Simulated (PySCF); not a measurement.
# C4H9NO2: NMR shifts at several levels of theory, part 2 of 2

PySCF 2.14.0. Atoms count from 0.

## (8) Shielding tensors: PBE0/6-311+G(2d,p)

What the job is given:

```
{"job": {"kind": "nmr", "xc": "PBE0", "basis": "6-311+G(2d,p)", "pop": true}, "charge": 0, "multiplicity": 1}
C     -0.806582    -0.900445    -1.160811
C     -0.006146    -0.247145    -0.039761
C      1.136026     0.599307    -0.589581
C      0.477749    -1.261101     0.978664
N     -0.967424     0.732003     0.651968
O     -1.205360     0.571913     1.824517
O     -1.427255     1.612032    -0.038291
H     -0.152626    -1.578544    -1.727833
H     -1.643794    -1.489067    -0.756627
H     -1.206620    -0.139264    -1.843646
H      0.753677     1.366521    -1.275619
H      1.687420     1.094271     0.223885
H      1.837951    -0.047930    -1.135001
H      1.151989    -1.971134     0.477469
H     -0.359446    -1.821376     1.415304
H      1.026234    -0.776541     1.797452
```

Method: GIAO PBE0/6-311+G(2d,p) NMR shielding, non-relativistic, gas phase.

Standard output:

```text
coarse grid: 13160 points
cycle   1  E = -362.4158536814  dE =  1.123e+00  |g| = 1.165e+00  |ddm| = 3.647e+00
cycle   2  E = -361.9064771583  dE =  5.094e-01  |g| = 2.154e+00  |ddm| = 2.715e+00
cycle   3  E = -362.6571080968  dE = -7.506e-01  |g| = 1.367e-01  |ddm| = 1.678e+00
cycle   4  E = -362.6599689452  dE = -2.861e-03  |g| = 8.727e-02  |ddm| = 4.255e-01
cycle   5  E = -362.6615119475  dE = -1.543e-03  |g| = 3.297e-02  |ddm| = 1.645e-01
cycle   6  E = -362.6616950732  dE = -1.831e-04  |g| = 1.087e-02  |ddm| = 3.774e-02
cycle   7  E = -362.6617163857  dE = -2.131e-05  |g| = 2.556e-03  |ddm| = 1.719e-02
cycle   8  E = -362.6617177521  dE = -1.366e-06  |g| = 3.865e-04  |ddm| = 4.273e-03
final grid: 126592 points
cycle   9  E = -362.6659341740  dE = -6.037e-05  |g| = 1.350e-02  |ddm| = 1.895e-01
cycle  10  E = -362.6658765571  dE =  5.762e-05  |g| = 2.239e-02  |ddm| = 4.449e-02
cycle  11  E = -362.6659669813  dE = -9.042e-05  |g| = 2.342e-03  |ddm| = 2.812e-02
cycle  12  E = -362.6659680197  dE = -1.038e-06  |g| = 3.814e-04  |ddm| = 1.994e-03
cycle  13  E = -362.6659680489  dE = -2.915e-08  |g| = 1.685e-04  |ddm| = 1.489e-03
cycle  14  E = -362.6659680533  dE = -4.391e-09  |g| = 9.138e-05  |ddm| = 3.159e-04
cycle  15  E = -362.6659680547  dE = -1.428e-09  |g| = 2.742e-05  |ddm| = 1.214e-04
cycle  16  E = -362.6659680549  dE = -1.451e-10  |g| = 3.674e-06  |ddm| = 3.358e-05
converged SCF energy = -362.6659680549

GIAO shielding tensors (ppm)
atom      isotropic    diamagn.    paramagn.     s11        s22        s33       span
  0 C      157.059     252.442     -95.382    137.988    146.644    186.546     48.558
  1 C      102.580     237.705    -135.125     75.035     76.394    156.310     81.275
  2 C      157.088     253.827     -96.739    138.280    146.606    186.378     48.098
  3 C      160.271     250.812     -90.540    149.770    150.127    180.916     31.146
  4 N     -162.487     312.650    -475.138   -275.243   -264.840     52.621    327.863
  5 O     -313.010     393.122    -706.132   -701.757   -413.194    175.920    877.677
  6 O     -285.198     393.276    -678.474   -625.270   -423.502    193.178    818.448
  7 H       30.447      31.714      -1.267     27.573     28.354     35.412      7.839
  8 H       30.219      30.826      -0.608     26.338     28.581     35.737      9.399
  9 H       29.474      31.743      -2.269     25.752     28.305     34.366      8.614
 10 H       29.447      32.277      -2.830     25.739     28.263     34.339      8.600
 11 H       30.233      31.656      -1.423     26.365     28.568     35.764      9.399
 12 H       30.446      32.288      -1.842     27.547     28.382     35.409      7.862
 13 H       30.585      30.934      -0.350     27.194     28.947     35.613      8.419
 14 H       29.760      30.513      -0.753     26.742     27.556     34.984      8.242
 15 H       29.834      30.608      -0.774     26.692     27.739     35.071      8.378
```

Wall time 26 s (1 thread of Intel Xeon 6975P-C, shared host); peak memory 1.1 GiB.

Key values: δ C1 83.9, C0 28.3, N4 424.4, O5 625.7, H7 1.46 ppm (means over like atoms).

## (9) Run by run: NMR shifts

Shifts (ppm), means over like atoms, with basis size and wall time:

```csv
run,C1,C0,H7,N4,O5,functions,time
B3LYP/pcSseg-1,84.9,30.0,1.50,438.6,659.0,164,12 s
LDA/pcSseg-1,86.7,31.3,1.51,424.5,653.8,164,15 s
PBE0/STO-3G,65.7,25.9,1.41,201.9,579.8,44,3 s
PBE0/6-31G,82.6,28.8,1.72,408.2,641.7,81,6.4 s
PBE0/6-31G*,77.5,27.2,1.46,386.6,577.0,116,9 s
"PBE0/6-311+G(2d,p)",83.9,28.3,1.46,424.4,625.7,243,26 s
measured,85.2,26.9,1.59,–,–,–,–
```

Measured: solution, not stated per compound (mostly CDCl3 or CCl4); Pretsch, Buehlmann, Badertscher, Structure Determination of Organic Compounds, 4th ed. (2009).

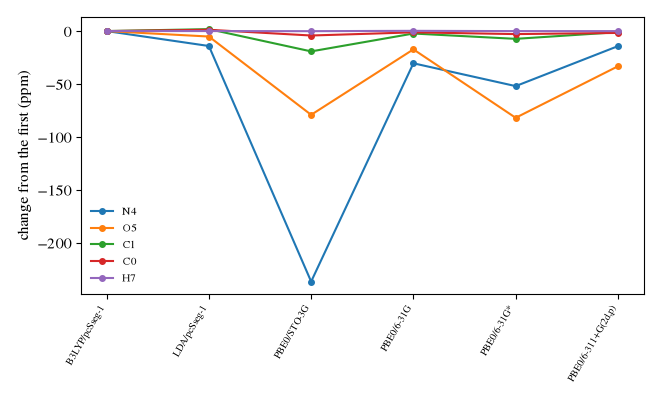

How the tabulated atoms move from run to run.

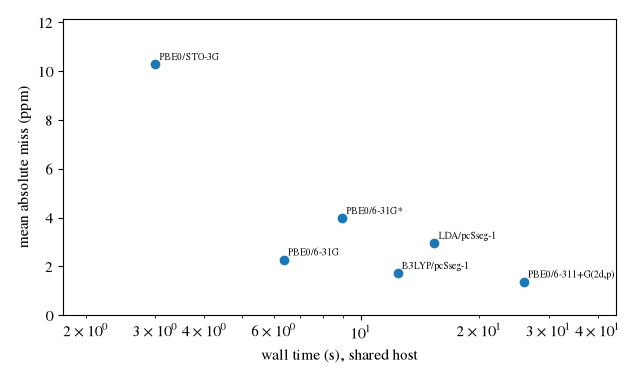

Cost against miss for the 2 measured ¹³C shifts.

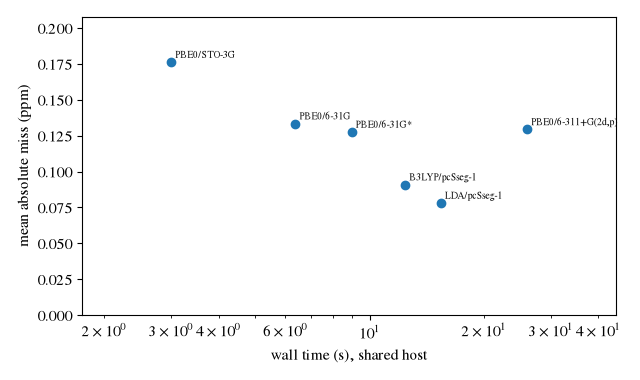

Cost against miss for the one measured ¹H shift.

## (10) Outcome

The summary covers parts 1 to 2.

| quantity | value |
| --- | --- |
| point group | Cs |
| rotational constants (main isotopes) | 3.41, 2.54, 2.14 GHz |
| ¹³C shifts against TMS (B3LYP/pcSseg-1, means over atoms taken as alike) | 84.9, 30.0 ppm |
| ¹H shifts against TMS (B3LYP/pcSseg-1, means over atoms taken as alike) | 1.50 ppm |
| ¹⁵N shifts against NH3 (B3LYP/pcSseg-1) | 438.6 ppm |
| ¹⁷O shifts against H2O (B3LYP/pcSseg-1, means over atoms taken as alike) | 659.0 ppm |
| measured, and computed on the same scale | C1 δ 85.2, 84.9; C0 δ 26.9, 30.0; H7 δ 1.59, 1.50 ppm |
| range of the shift of N4 | 201.9 to 438.6 ppm |
| property runs in this session | 6, of which 0 failed and 1 gave unsound results |

Single values in the summary come from the first run of each kind that ended normally (B3LYP/pcSseg-1), which need not be the best level. Relaxing lowered the energy by 0.157 eV in 6 steps; the close pair that moved most is C3–H13, from 1.051 to 1.100 Å. At B3LYP/pcSseg-1: The largest span, 907 ppm, is at O5, O6, where the paramagnetic term is -725 ppm. Against the measured ¹³C shifts the unscaled results are off by 1.7 ppm on average (signed mean +1.4, 2 signals). Vibration, temperature and solvent are missing from the calculation, and it holds one conformer, so part of the miss against the measured shifts is not the functional's. In ppm, N4 moves most: its shift spreads over 236.7 ppm, from 201.9 (PBE0/STO-3G) to 438.6 (B3LYP/pcSseg-1). A minimal basis is unusable for shieldings, so that end is no result. For the one measured ¹H shift, LDA/pcSseg-1 misses least (0.08 ppm, 15 s) and PBE0/STO-3G most (0.18 ppm, 3 s). One molecule ranks no method: errors cancel, and vibration and temperature are missing from all runs.
